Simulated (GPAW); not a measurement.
# Ti chain with one Pd atom in line: one junction, four ways to compute it

The conductance of a Ti chain with one Pd atom in line at zero bias, for electrons of each energy, on one geometry (GPAW), by PBE and DZP basis; PBE and SZP basis; PBE and SZ basis; RPBE and DZP basis. SZ, SZP and DZP are atomic-orbital bases of growing size. The atoms stand where they were built, without relaxation. Both spins are treated alike.

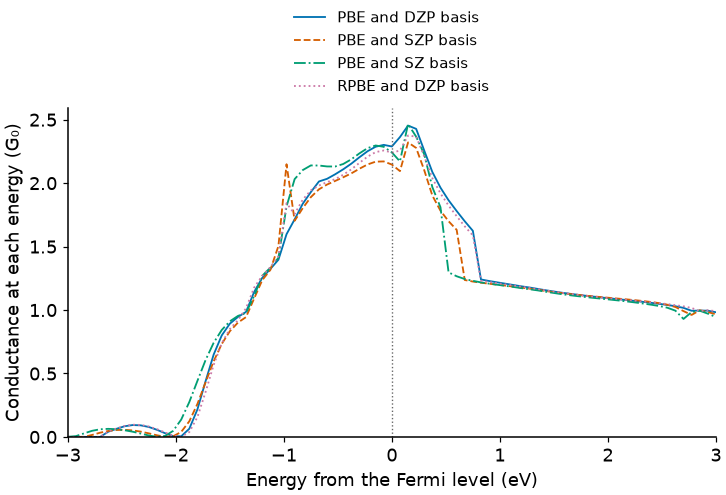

| run | conductance at the Fermi level (G₀ = 2e²/h) |
| --- | --- |
| PBE and DZP basis | 2.29 |
| PBE and SZP basis | 2.15 |
| PBE and SZ basis | 2.24 |
| RPBE and DZP basis | 2.24 |

At the Fermi level the conductances lie within 7 % of each other. The largest difference from the first one anywhere in the window is 0.57 G₀. Peaks and dips narrower than the step between energies can be missed or misdrawn.

Wall times in the study that this comes from, which may hold more runs than are used here (GPAW, transmission, Ti14Pd, 15 atoms, k-mesh 1×1×3, transverse mesh 1×1), all on 1 thread of Arm Neoverse N1, shared host:

| level | basis | wall time |
| --- | --- | --- |
| PBE, LCAO | dzp | 6 min |
| PBE, LCAO | szp(dzp) | 3.7 min |
| PBE, LCAO | sz(dzp) | 2.8 min |
| RPBE, LCAO | dzp | 6.4 min |
